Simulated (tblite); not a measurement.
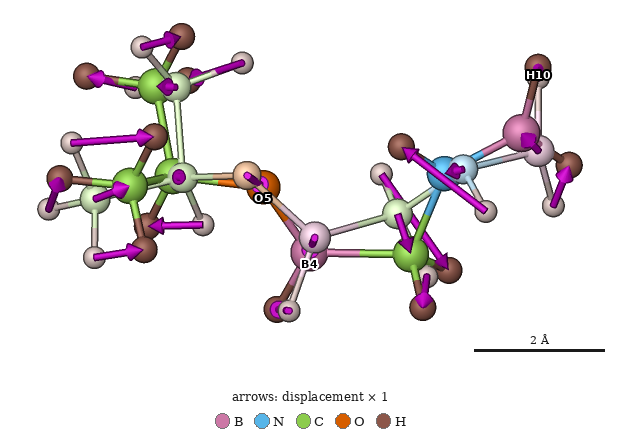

A relaxation of C$_{4}$H$_{13}$B$_{2}$NO. The starting structure is drawn faded, the final one solid; purple arrows show the displacements, at their true length. The two geometries are superimposed by the best rigid fit.

Style: ball-and-stick. Shown at a tilt.

Computed with GFN2-xTB geometry optimisation, gas phase in tblite. 

**Atoms of which element are displaced furthest, and by how much?**

Hydrogen: up to 1.81 Å, against 1.22 Å for boron.

**Describe the change and its energy.**

The energy falls by 320.4 kJ/mol in 186 geometry steps. An H atom moves most after the best rigid fit: 1.81 Å. Largest moves by element: H 1.81 Å, B 1.22 Å, O 1.15 Å, C 0.79 Å, N 0.36 Å. Among the contacts that change: B–N 1.530 → 1.372 Å, B–O 1.472 → 1.324 Å, C–H 1.144 → 1.087 Å, H–N 1.063 → 1.010 Å. Among the angles between lasting bonds that change: B–N–C 107.5° → 127.8°, B–O–C 106.8° → 125.5°, B–N–H 108.6° → 121.2°. Among other motions, groups turn about B–O by about 75°.

Run time: the GFN2-xTB geometry optimisation behind this (21 atoms in its input) needed 2 s (wall time) on one thread of Arm Neoverse N1, with a peak memory of 0.18 GiB. The host was shared with other jobs.
